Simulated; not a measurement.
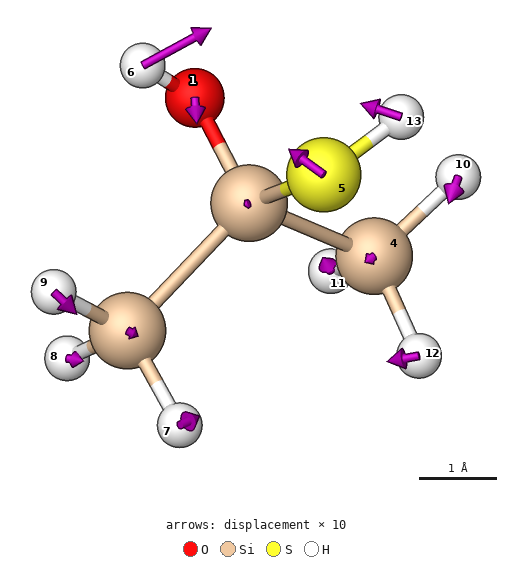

This is a relaxation of Si$_{3}$H$_{8}$SO. The starting structure is drawn; purple arrows show the displacements, magnified 10 times. The two geometries are superimposed by the best rigid fit.

The picture is a ball-and-stick view, seen at a tilt.

The start comes from PBE-D4/def2-SVP.

Theory: RKS PBE0-D4/def2-TZVP. Settings: force threshold 0.005 eV/Å; at most 150 steps.

**What happened in the run?**

The largest move after the best rigid fit is that of an H atom, 0.10 Å. By element the largest moves are H 0.10 Å, S 0.06 Å, O 0.04 Å, Si 0.02 Å. Among the contacts that change: O–Si 1.691 → 1.654 Å, S–Si 2.175 → 2.147 Å, H–S 1.365 → 1.345 Å, H–Si 1.506 → 1.488 Å. Among the angles between lasting bonds that change: Si–O–H 114.5° → 117.0°. Over 9 accepted moves (10 points after the start) the energy falls by 0.059 eV. Largest force component: 0.68 eV/Å at the start, 0.0043 eV/Å at the end. The line search rejected the trial step at point 8 of the run, counted from 0.

The PBE0-D4/def2-TZVP relaxation behind this (13 atoms in its input) took 33 s of wall time on 4 threads of Intel Xeon 6975P-C. Launch command: `dft run in.yaml --threads 4 --pin off --events-out ev --progress --plain --max-ram 10444MiB`. The host was shared with other jobs. The program was a development build.
